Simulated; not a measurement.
**I(V) of Au(110) / 4.5 Å / 2 layers Ag(110) / 5.5 Å / Au(110)**

How does Au(110) / 4.5 Å / 2 layers Ag(110) / 5.5 Å / Au(110) conduct as the bias rises, and where does the voltage fall?

Calculated with an electronic-structure code; plane-wave DFT, PBE, PAW files; density and current solved under bias between two reservoirs (Landauer), atoms on ideal sites.

**1. Starting point**

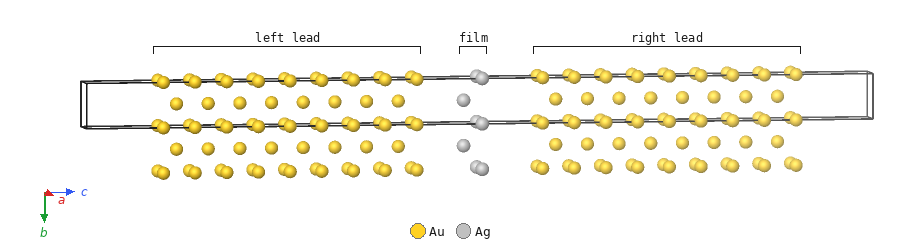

The starting structure, seen from the side, with the c axis across the page (gold yellow, silver light grey). 1×2×1 cells are drawn. Some periodic images of atoms are drawn too.

The cell holds 36 atoms: 34 Au and 2 Ag. Its edges and angles: a = 2.884 Å, b = 4.078 Å, c = 71.590 Å, α = 90.0°, β = 90.0°, γ = 90.0°. It derives from Au and Ag. Regions: left lead, 17 atoms (17 Au); right lead, 17 atoms (17 Au); film, 2 atoms (2 Ag). Vacuum lies along c.

**2. With a voltage probe of 50 meV**

The density is solved on a 7×5 mesh with one point along the slab's normal, since vacuum closes the cell; the transmission takes a finer 12×10 mesh, because tunnelling weighs small parts of the zone. The current is taken at 300 K, and the energy step of 0.036 eV resolves that Fermi function; the density is filled with the wider smearing of 0.1 eV, which the coarser mesh needs. The outer part of each lead acts as a reservoir. The middle film gets a voltage probe: a level width of 0.05 eV and a Fermi level of its own, at which no net current enters it.

Input file input.yaml:

```yaml
crystal:
  lattice:
    - [2.8837582304, 0.0, 0.0]
    - [0.0, 4.07825, 0.0]
    - [0.0, 0.0, 71.5904594978]
  atoms:
    - { symbol: Au, position: [0.0, 0.0, 0.0977783918] }
    - { symbol: Au, position: [0.5, 0.5, 0.117919052] }
    - { symbol: Au, position: [0.0, 0.0, 0.1380597121] }
    - { symbol: Au, position: [0.5, 0.5, 0.1582003723] }
    - { symbol: Au, position: [0.0, 0.0, 0.1783410325] }
    - { symbol: Au, position: [0.5, 0.5, 0.1984816926] }
    - { symbol: Au, position: [0.0, 0.0, 0.2186223528] }
    - { symbol: Au, position: [0.5, 0.5, 0.2387630129] }
    - { symbol: Au, position: [0.0, 0.0, 0.2589036731] }
    - { symbol: Au, position: [0.5, 0.5, 0.2790443332] }
    - { symbol: Au, position: [0.0, 0.0, 0.2991849934] }
    - { symbol: Au, position: [0.5, 0.5, 0.3193256535] }
    - { symbol: Au, position: [0.0, 0.0, 0.3394663137] }
    - { symbol: Au, position: [0.5, 0.5, 0.3596069739] }
    - { symbol: Au, position: [0.0, 0.0, 0.379747634] }
    - { symbol: Au, position: [0.5, 0.5, 0.3998882942] }
    - { symbol: Au, position: [0.0, 0.0, 0.4200289543] }
    - { symbol: Ag, position: [0.5, 0.5, 0.4828864919] }
    - { symbol: Ag, position: [0.0, 0.0, 0.5031451664] }
    - { symbol: Au, position: [0.0, 0.0, 0.5799710457] }
    - { symbol: Au, position: [0.5, 0.5, 0.6001117058] }
    - { symbol: Au, position: [0.0, 0.0, 0.620252366] }
    - { symbol: Au, position: [0.5, 0.5, 0.6403930261] }
    - { symbol: Au, position: [0.0, 0.0, 0.6605336863] }
    - { symbol: Au, position: [0.5, 0.5, 0.6806743465] }
    - { symbol: Au, position: [0.0, 0.0, 0.7008150066] }
    - { symbol: Au, position: [0.5, 0.5, 0.7209556668] }
    - { symbol: Au, position: [0.0, 0.0, 0.7410963269] }
    - { symbol: Au, position: [0.5, 0.5, 0.7612369871] }
    - { symbol: Au, position: [0.0, 0.0, 0.7813776472] }
    - { symbol: Au, position: [0.5, 0.5, 0.8015183074] }
    - { symbol: Au, position: [0.0, 0.0, 0.8216589675] }
    - { symbol: Au, position: [0.5, 0.5, 0.8417996277] }
    - { symbol: Au, position: [0.0, 0.0, 0.8619402879] }
    - { symbol: Au, position: [0.5, 0.5, 0.882080948] }
    - { symbol: Au, position: [0.0, 0.0, 0.9022216082] }
kpoints:
  mp_grid: { grid: [7, 5, 1] }
hamiltonian:
  xc: pbe
scf:
  occupations: { method: fermi_dirac, width: 0.1 }
  max_iter: 80
output:
  current_voltage:
    leads: [[7, 9], [26, 28]]
    bias: [0.5]
    kmesh: [12, 10]
    de: 0.036
    electrode_ends: [16, 19]
    voltage_probe: { sites: [17, 18], broadening: 0.05 }
  write_potential: true
  write_density: true
  volumetric_format: npy
```

Launch:

```console
$ dft run input.yaml --threads 4 --pin off --max-ram 15360MiB --backend cpu --events-out ev --progress --plain --runs-dir out
```

Numbers of over 12 decimals in the logs are rounded to 6 here.

What it wrote:

```text
Engine: dft, x86_64-unknown-linux-gnu
Pseudopotentials: kind: paw
Pseudopotential: Au, paw, valence charge 19, recommended cutoff 420 eV (normal), Au.paw
Pseudopotential: Ag, paw, valence charge 19, recommended cutoff 420 eV (normal), Ag.paw
Functional definition: PBE
  parameter kappa = 0.804
  parameter beta = 0.066725
  exchange = pbe_x(kappa = kappa, mu = beta*pi^2/3)
  correlation = pbe_c(beta = beta)
Crystal: 36 atoms, lattice volume = 841.953 Å³
Basis set: ecut = 420 eV, 16459 PW (Γ)
Bands: 411, of which v1, the nominal top of the filled ones, is band 342 counted from 1 (341 counted from 0)
Symmetry: 4 space group operations
Space group: Pmm2 (ITA 25), of the structure as read, at distance tolerance 9.4e-5 Å
k-points: 12 of 35
Non-local potential: Au, projectors of the file, l = 0: 3, l = 1: 2, l = 2: 2, l = 3: 1
Non-local potential: Ag, projectors of the file, l = 0: 3, l = 1: 2, l = 2: 2, l = 3: 1
PAW form: soft (Blöchl's): semilocal exchange-correlation on the pseudo side does not see the compensation charge
PAW one-centre angular grid: Au, 590 points (default); XC on 64 Gauss nodes
PAW one-centre angular grid: Ag, 590 points (default); XC on 64 Gauss nodes
Initial density: superposition of atomic densities (neutral atoms: chi_scale 0, normalization atom), corrected by the library's trained network
Initial wavefunctions: pseudopotential atomic-orbital guess
Functional: x = pbe(κ = 0.804, μ = 0.219515), c = pbe(β = 0.066725)
SCF iter   1: F=—  HF=-462254.060087 eV  |F-HF|=—  |Δ(HF+E_count)|=         —  Δρ=4.62e-3  dr2=2.52e1  ethr=1.77e-3  ⟨swp⟩=5.8  Hψ=18283  notcnv=0  defer=315
preconditioner: auto → LDOS  [metal: Δε(μ)=0.022 eV  Ē_g=9.780 eV  σ=0.100 eV  W_gap=0.06  n_scr=224 (ndim 8)  ℏωp=25.5 eV  f_vac=0.245  D(μ)=9.56/eV (n_scr^D=32)  β→1.0]
SCF iter   2: F=—  HF=-462253.809962 eV  |F-HF|=—  |Δ(HF+E_count)|=   2.50e-1  Δρ=1.97e-3  dr2=3.25e-1  ethr=1.77e-3  ⟨swp⟩=1.4  Hψ=5687  notcnv=0  defer=434
SCF iter   3: F=—  HF=-462253.799370 eV  |F-HF|=—  |Δ(HF+E_count)|=   1.06e-2  Δρ=9.85e-4  dr2=1.99e-2  ethr=4.75e-5  ⟨swp⟩=2.0  Hψ=6021  notcnv=0  defer=510
SCF iter   4: F=—  HF=-462253.796832 eV  |F-HF|=—  |Δ(HF+E_count)|=   2.54e-3  Δρ=2.88e-4  dr2=8.86e-4  ethr=2.91e-6  ⟨swp⟩=2.2  Hψ=6943  notcnv=0  defer=510
SCF iter   5: F=—  HF=-462253.796650 eV  |F-HF|=—  |Δ(HF+E_count)|=   1.82e-4  Δρ=5.26e-5  dr2=6.24e-5  ethr=1.29e-7  ⟨swp⟩=3.0  Hψ=9381  notcnv=0  defer=510
SCF iter   6: F=—  HF=-462253.797067 eV  |F-HF|=—  |Δ(HF+E_count)|=   4.17e-4  Δρ=2.09e-5  dr2=8.98e-6  ethr=9.12e-9  ⟨swp⟩=2.0  Hψ=6950  notcnv=0  defer=507
SCF iter   7: F=—  HF=-462253.797069 eV  |F-HF|=—  |Δ(HF+E_count)|=   1.89e-6  Δρ=9.11e-6  dr2=1.50e-6  ethr=1.31e-9  ⟨swp⟩=2.2  Hψ=7489  notcnv=0  defer=507
SCF iter   8: F=—  HF=-462253.797069 eV  |F-HF|=—  |Δ(HF+E_count)|=   1.58e-7  Δρ=2.78e-6  dr2=2.66e-7  ethr=2.19e-10  ⟨swp⟩=2.9  Hψ=8568  notcnv=0  defer=507
SCF iter   9: F=-462253.797069 eV  HF=-462253.797069 eV  |F-HF|=8.61e-9  |Δ(HF+E_count)|=   3.89e-8  Δρ=1.05e-6  dr2=2.11e-8  ethr=1.46e-11  ⟨swp⟩=14.2  Hψ=23193  notcnv=0
SCF 1 converged in 9 iterations: F = -462253.797069 eV  dr2 = 2.11e-8
  greatest PAW one-centre occupation: 1.000 electrons in one spin orbital (limit 2), on the Ag atom at site 18 (counted from 0), in its partial waves of l = 0
bias +0 V, iteration  1: dr2 1.57e-1 eV, mean Fermi level 13.5846 eV
bias +0 V, iteration  2: dr2 1.89e-2 eV, mean Fermi level 13.5821 eV
bias +0 V, iteration  3: dr2 2.22e-3 eV, mean Fermi level 13.5843 eV
bias +0 V, iteration  4: dr2 2.71e-4 eV, mean Fermi level 13.5845 eV
bias +0 V, iteration  5: dr2 3.64e-6 eV, mean Fermi level 13.5848 eV
bias +0 V, iteration  6: dr2 4.23e-7 eV, mean Fermi level 13.5849 eV
bias +0 V, iteration  7: dr2 1.02e-8 eV, mean Fermi level 13.5848 eV
transmission: 175 of 1722 steps passed
transmission: 345 of 1722 steps passed
[...]
transmission: 1722 of 1722 steps passed
bias +0.5 V, iteration  1: dr2 8.64e1 eV, mean Fermi level 13.5618 eV
bias +0.5 V, iteration  2: dr2 8.36e0 eV, mean Fermi level 13.5630 eV
bias +0.5 V, iteration  3: dr2 3.60e-1 eV, mean Fermi level 13.5711 eV
bias +0.5 V, iteration  4: dr2 6.66e-3 eV, mean Fermi level 13.5714 eV
bias +0.5 V, iteration  5: dr2 1.62e-5 eV, mean Fermi level 13.5715 eV
bias +0.5 V, iteration  6: dr2 2.76e-6 eV, mean Fermi level 13.5715 eV
bias +0.5 V, iteration  7: dr2 2.03e-6 eV, mean Fermi level 13.5716 eV
bias +0.5 V, iteration  8: dr2 1.55e-7 eV, mean Fermi level 13.5715 eV
bias +0.5 V, iteration  9: dr2 4.29e-8 eV, mean Fermi level 13.5715 eV
transmission: 177 of 1764 steps passed
transmission: 353 of 1764 steps passed
[...]
transmission: 1764 of 1764 steps passed
bias +0.5 V, iteration  1: dr2 7.12e-2 eV, mean Fermi level 13.5677 eV
bias +0.5 V, iteration  2: dr2 7.45e-5 eV, mean Fermi level 13.5689 eV
bias +0.5 V, iteration  3: dr2 3.66e-5 eV, mean Fermi level 13.5689 eV
bias +0.5 V, iteration  4: dr2 1.23e-5 eV, mean Fermi level 13.5689 eV
bias +0.5 V, iteration  5: dr2 8.38e-7 eV, mean Fermi level 13.5689 eV
bias +0.5 V, iteration  6: dr2 4.40e-7 eV, mean Fermi level 13.5689 eV
bias +0.5 V, iteration  7: dr2 4.17e-8 eV, mean Fermi level 13.5690 eV
transmission: 177 of 1764 steps passed
transmission: 353 of 1764 steps passed
[...]
transmission: 1764 of 1764 steps passed
bias +0.5 V, iteration  1: dr2 1.31e-2 eV, mean Fermi level 13.5706 eV
bias +0.5 V, iteration  2: dr2 2.67e-5 eV, mean Fermi level 13.5702 eV
bias +0.5 V, iteration  3: dr2 2.49e-6 eV, mean Fermi level 13.5701 eV
bias +0.5 V, iteration  4: dr2 3.41e-6 eV, mean Fermi level 13.5701 eV
bias +0.5 V, iteration  5: dr2 5.58e-7 eV, mean Fermi level 13.5701 eV
bias +0.5 V, iteration  6: dr2 5.20e-8 eV, mean Fermi level 13.5701 eV
transmission: 177 of 1764 steps passed
transmission: 353 of 1764 steps passed
[...]
transmission: 1764 of 1764 steps passed
WARN: The output density's exchange-correlation potential varies sharply where the density is thin. Do not read a vacuum level from v_tot or v_xc, or from such a field of the output density. On a cell that repeats whose density bears no net charge and no dipole along the vacuum's axis use v_es (v_loc + v_h of the components); under efield.dipole_correction with no amplitude use v_es + v_field, which holds any externa [...]
SCF converged after 9 iterations
Free energy (F): -462253.797069 eV
Harris-Foulkes:  -462253.797069 eV  (|F-HF|=8.61e-9)
Internal energy: -462253.477481 eV  (E = F + TS)
E sigma→0 (E₀):  -462253.637275 eV
Entropy (-TS):   -0.319588 eV (-8.877 meV/atom)
Fermi energy:    13.569300 eV
--- Per-component energies (eV) ---
  E_band       = -12118.468128
  E_kinetic    = 21628.740909
  E_local      = -1004247.302785  (includes V_loc(G=0)·N_el)
  E_nonlocal   = 2688.870040
  E_hartree    = 495380.203954
  E_xc         = -8120.263138
  E_vxc        = -9824.866070  (∫ρ·V_xc dr)
  E_paw        = -337837.892852  (= ΣΔE_a)
  E_vpaw       = -13124.367299  (= ΣTr[D̂ρ^β])
  E_aug_tail   = 0.051085  (compensation charges beyond the density's cutoff)
  E_ewald      = 368254.115306
  E_smearing   = -0.319588  (= −TS)
  E_closure    = 0.000000  (closes the sum)
  Σ components = -462253.797069   (vs F -462253.797069, Δ=0.00e0)
--- Band table (eV; the first three rows and the last of 12) ---
  k-point 0: bands = [... 338 lower, 11.9868, 12.1751, 12.1944, 12.7918, 12.8388, 13.3440, 13.5771, 13.7235, ... 65 higher]
  k-point 1: bands = [... 338 lower, 11.8696, 12.1081, 12.1180, 12.6563, 12.6576, 12.8244, 12.8496, 13.3377, ... 65 higher]
  k-point 2: bands = [... 338 lower, 11.7320, 11.8018, 11.8031, 11.8181, 11.8191, 11.8252, 11.8256, 11.8985, ... 65 higher]
  k-point 11: bands = [... 338 lower, 14.6622, 14.9452, 14.9453, 15.0789, 15.0808, 15.6118, 15.6123, 15.6821, ... 65 higher]
--- Current–voltage curve ---
  leads      : [7, 9] from 7.00 to 30.07 and [26, 28] from 41.52 to 64.59 Å, reservoirs outside 21.68 and 49.91
  electrodes : end at 30.07 and 41.52 Å
  density    : 432 bands, filled at a thermal energy of 1.000e-1 eV; current at 300 K
  bias (V)   current (A)   every other point   every other energy   edges, levels   drop (V)   electrons moved   misfit (meV)   iterations
        +0      0.0000e0            0.0000e0             0.0000e0        0.0000e0     +0.000            0.00e0           91.0   7
      +0.5     9.2273e-7           8.6003e-7            9.1876e-7      1.4260e-10     +0.491           9.32e-3           92.2   22
  At 0 V the conductance is 2.7975e-6 S, 2.3787e13 S/m².
```

The job ended after 19 min (4 threads of Intel Xeon Platinum 8375C at 2.90GHz (Ice Lake), shared host; peak memory 8.1 GiB; 69 min of CPU time).

Numbers from this step:

* free energy: -462253.7971 eV
* energy at zero smearing: -462253.6373 eV
* Fermi energy: 13.57 eV
* conductance at 0 V: 2.38e13 S/m²
* conductance at 0 V per cell: 0.03611 G₀
* current at 0.5 V: 9.23e-7 A
* voltage drop at 0.5 V: 0.4911 V
* cell area: 11.76 Å²
* I/V at the lowest positive bias, per cell: 0.02382 G₀

Cell area 11.761 Å². Table of current through one cell, I by bias:

| bias (V) | current through one cell, I (μA) |
| --- | --- |
| 0.000 | 0 |
| 0.500 | 0.923 |

Curves for up to five of the biases; the window between the two Fermi levels is ±V/2. Table of transmission per spin, zone mean by energy, zero at the mean Fermi level; read off at these points:

| energy (eV) | 0 V | 0.5 V |
| --- | --- | --- |
| -0.540 | - | 0.00181 |
| -0.468 | - | 0.00193 |
| -0.360 | - | 0.00295 |
| -0.288 | 0.0111 | 0.00394 |
| -0.216 | 0.0112 | 0.00544 |
| -0.108 | 0.0198 | 0.00956 |
| -0.036 | 0.0261 | 0.0125 |
| 0.000 | 0.0292 | 0.0155 |
| 0.036 | 0.0319 | 0.0190 |
| 0.108 | 0.0360 | 0.0256 |
| 0.216 | 0.0371 | 0.0348 |
| 0.288 | 0.0383 | 0.0383 |
| 0.360 | - | 0.0399 |
| 0.468 | - | 0.0417 |
| 0.540 | - | 0.0462 |

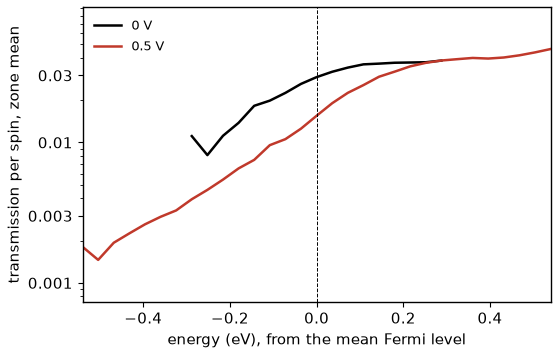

Transmission per spin, zone mean against energy.

The open channels of the leads at 0 V, zone mean by energy, zero at the Fermi level:

| energy (eV) | channels left | channels right |
| --- | --- | --- |
| -0.288 | 1.44 | 1.44 |
| -0.252 | 1.44 | 1.44 |
| -0.216 | 1.44 | 1.44 |
| -0.180 | 1.43 | 1.43 |
| -0.144 | 1.41 | 1.41 |
| -0.108 | 1.41 | 1.41 |
| -0.072 | 1.38 | 1.38 |
| -0.036 | 1.41 | 1.41 |
| 0.000 | 1.41 | 1.41 |
| 0.036 | 1.41 | 1.41 |
| 0.072 | 1.41 | 1.41 |
| 0.108 | 1.41 | 1.41 |
| 0.144 | 1.41 | 1.41 |
| 0.180 | 1.43 | 1.43 |
| 0.216 | 1.43 | 1.43 |
| 0.252 | 1.39 | 1.39 |
| 0.288 | 1.46 | 1.46 |

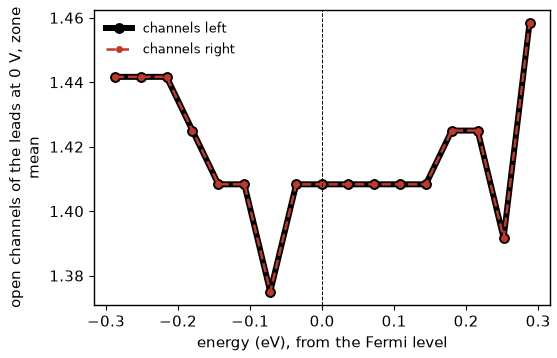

Open channels of the leads at 0 V, zone mean against energy.

Table of Hartree potential energy less that at 0 V, planar mean, 0.5 V by z:

| z (Å) | Hartree potential energy less that at 0 V, planar mean, 0.5 V (eV) |
| --- | --- |
| 0 | -0.0203 |
| 10 | 0.234 |
| 20 | 0.231 |
| 30 | 0.232 |
| 40 | -0.208 |
| 50 | -0.259 |
| 60 | -0.264 |
| 70 | -0.0917 |

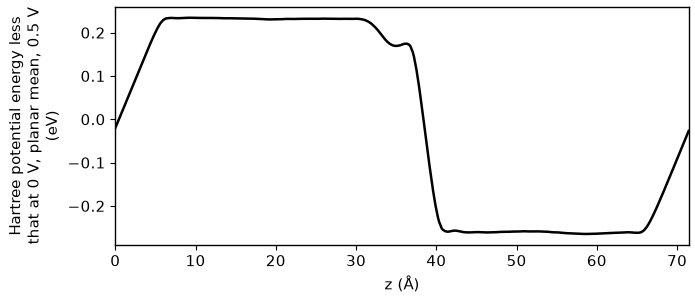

Hartree potential energy less that at 0 V, planar mean, 0.5 V, plotted against z.

The biased cycles converged, and the potential of a lead differs from one period to the next by at most 92 meV, more than the few hundredths of an eV wanted.

By hand: at 0.5 V the transmission averages 0.0178 per spin between −V/2 and V/2, so I ≈ G0 T V = 7.748×10⁻⁵ S × 0.0178 × 0.5 V = 6.9e-7 A, against 9.2e-7 A from the program's sum. The listed transmission is the coherent part alone; the rest of the current passes by way of the voltage probe.

[end of part 1 of 2]

[Logs are printed without paths, hosts, clocks, repeated set-up lines and the standing remarks that a program may print on its own settings, such as how far it seeks lower states.]

[Hosts, paths, dates, database ids (printed as entryN), source tags and the programs' standing remarks are cut or masked in the printed files.]
